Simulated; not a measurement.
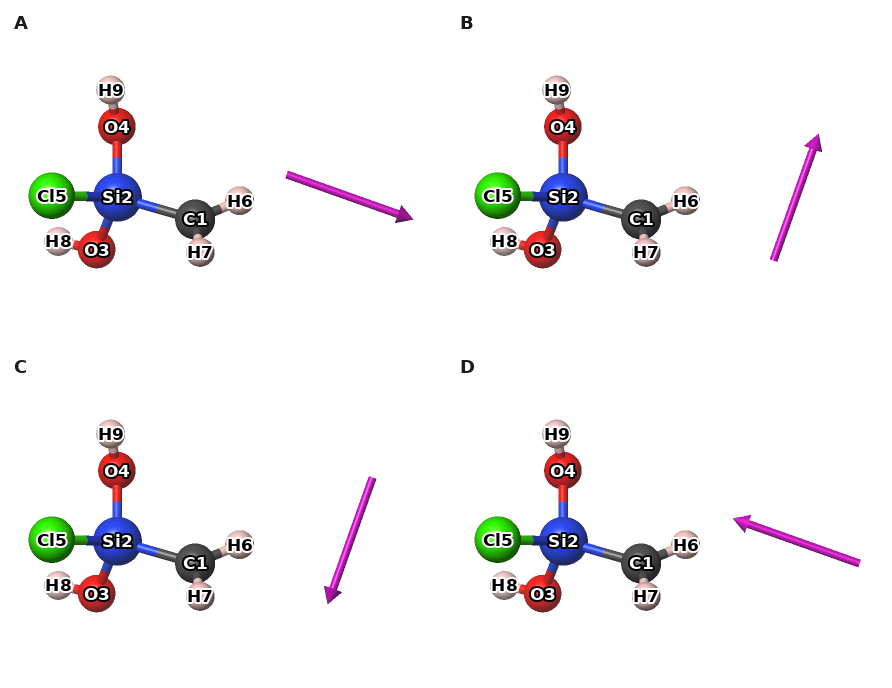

The same molecule four times, each with an arrow. State: neutral, doublet. The geometry was computed by an optimisation with PBE0-D4/def2-TZVP. No frequency run is at hand to confirm it as a minimum. Properties computed with UKS PBE0-D4/def2-TZVP.

**Which arrow points along the dipole moment, from the negative to the positive end?**

B. The dipole moment is 1.12 D; it points from the side of O3, H8 to the side of H9 (the outermost atoms at the two ends).

Time and hardware: the PBE0-D4/def2-TZVP relaxation behind this (9 atoms in its input) took 20 s of wall time on one NVIDIA H100 GPU, with 2 threads of AMD EPYC 7R13. The host and GPU were shared, and the program was a development build.
